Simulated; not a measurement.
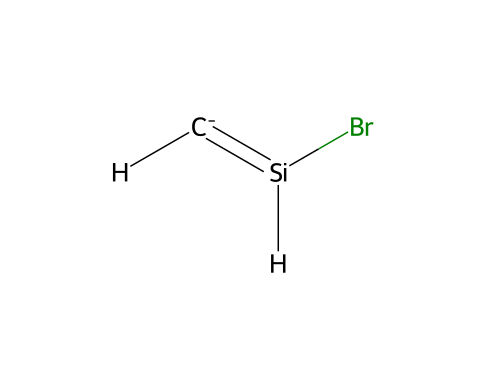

Structural formula above. State: charge −1, singlet. The geometry was computed by an optimisation with PBE0-D4/def2-TZVPD. No frequency run is at hand to confirm it as a minimum.

What does the molecule look like in three dimensions?

Formula CH2BrSi(-). SMILES: `[H]/[C-]=[SiH]/Br`. Among its groups: Si–H bond. The point group is Cs. All atoms lie on one plane. Coordination: 1 C bent; 1 Si trigonal planar.

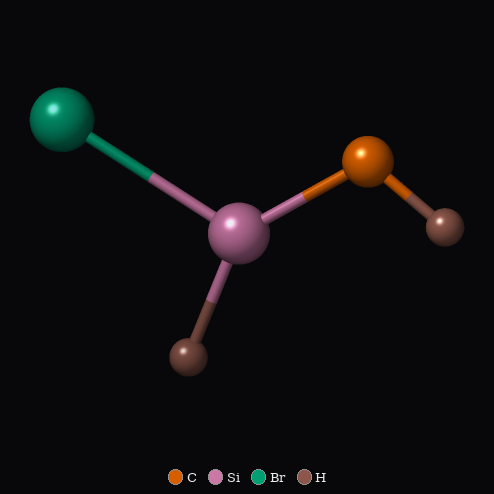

Cost: a run of the PBE0-D4/def2-TZVPD relaxation behind this (5 atoms in its input) took 18 s (wall time) on 2 threads of Intel Xeon 6975P-C. The host was shared, so the time is rough. The program was a development build.
